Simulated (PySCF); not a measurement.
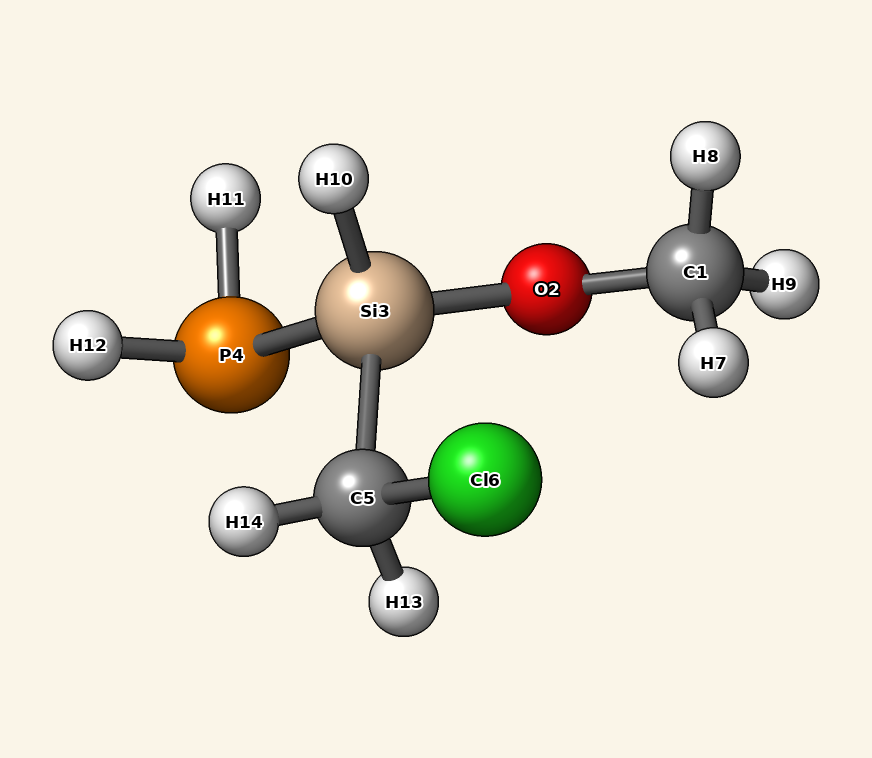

The thickness of each stick grows with its Mayer bond order. Computed geometry: GFN2-xTB optimisation. No frequency run is at hand to confirm it as a minimum. Level of theory: PBE0/pcSseg-1 (PySCF 2.14.0).

List the Mayer bond orders of C1–O2, C1–H7, C1–H8, C1–H9, O2–Si3, Si3–P4, Si3–C5, Si3–H10, P4–H11, P4–H12, C5–Cl6, C5–H13, C5–H14.

| bond | Mayer order | length (Å) |
| --- | --- | --- |
| C1–O2 | 0.88 | 1.403 |
| C1–H7 | 0.96 | 1.090 |
| C1–H8 | 0.97 | 1.091 |
| C1–H9 | 0.97 | 1.090 |
| O2–Si3 | 1.02 | 1.614 |
| Si3–P4 | 0.99 | 2.231 |
| Si3–C5 | 0.81 | 1.922 |
| Si3–H10 | 0.89 | 1.470 |
| P4–H11 | 0.94 | 1.381 |
| P4–H12 | 0.92 | 1.383 |
| C5–Cl6 | 0.95 | 1.786 |
| C5–H13 | 0.93 | 1.089 |
| C5–H14 | 0.94 | 1.087 |

The geometry is semi-empirical. Around P, Si such bond lengths and angles can be off by a tenth of an ångström or more and by several degrees, and values that hang on the shape move with them.

Timing: the PBE0/pcSseg-1 NMR shielding run behind this (14 atoms in its input) took 32 s of wall time on one thread of Arm Neoverse V1, with a peak memory of 0.74 GiB. The host was shared, so the time is rough.
